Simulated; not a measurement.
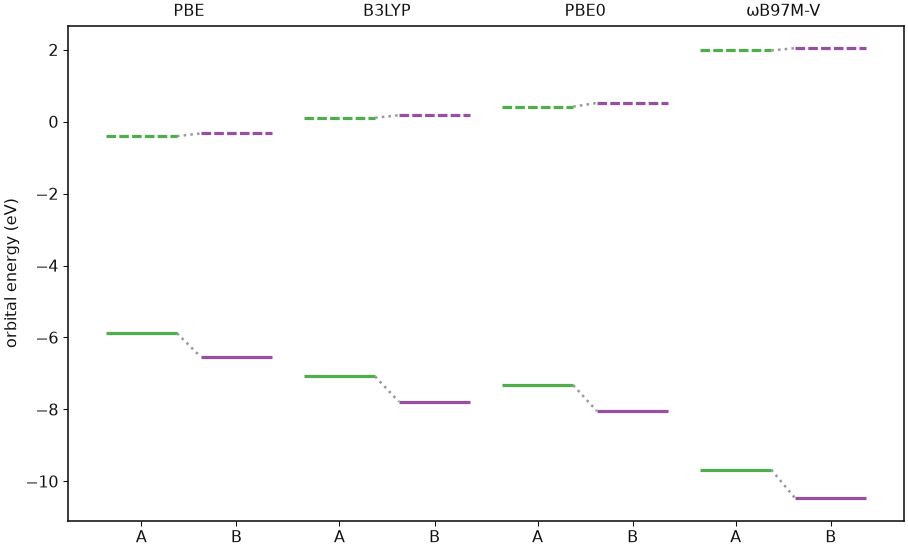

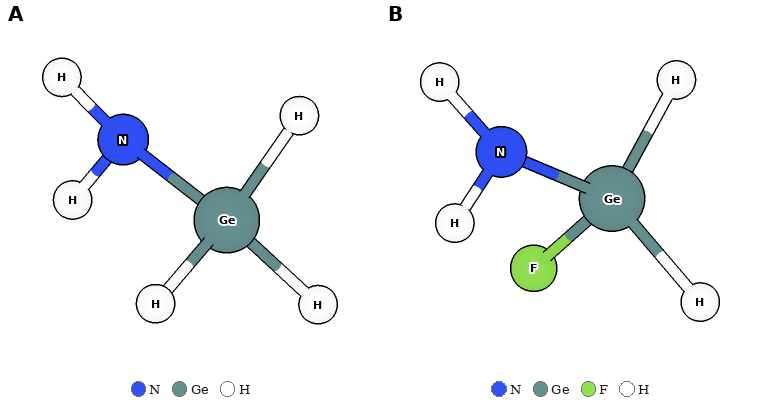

One change: A, GeNH₅ (SMILES [NH2][GeH3]), becomes B, GeNH₄F (SMILES [NH2][GeH2][F]). H on Ge is replaced by F. HOMO (solid) and LUMO (dashed) computed in def2-TZVPP at PBE0-D4/def2-TZVP geometries, both minima by their frequencies, gas phase. Empty levels above zero depend strongly on the basis.

What does the change do to HOMO and LUMO?

PBE: the HOMO falls by 0.66 eV, the LUMO rises by 0.08 eV, and the separation goes from 5.48 to 6.21 eV. B3LYP: the HOMO falls by 0.70 eV, the LUMO rises by 0.07 eV, and the separation goes from 7.19 to 7.97 eV. PBE0: the HOMO falls by 0.72 eV, the LUMO rises by 0.10 eV, and the separation goes from 7.75 to 8.57 eV. ωB97M-V: the HOMO falls by 0.79 eV, the LUMO rises by 0.06 eV, and the separation goes from 11.66 to 12.51 eV.

Do the functionals agree on the effect?

They agree on the direction for both levels; the HOMO shift lies between −0.79 and −0.66 eV and the LUMO shift between 0.06 and 0.10 eV, while the separations themselves differ by up to 6.3 eV between functionals.
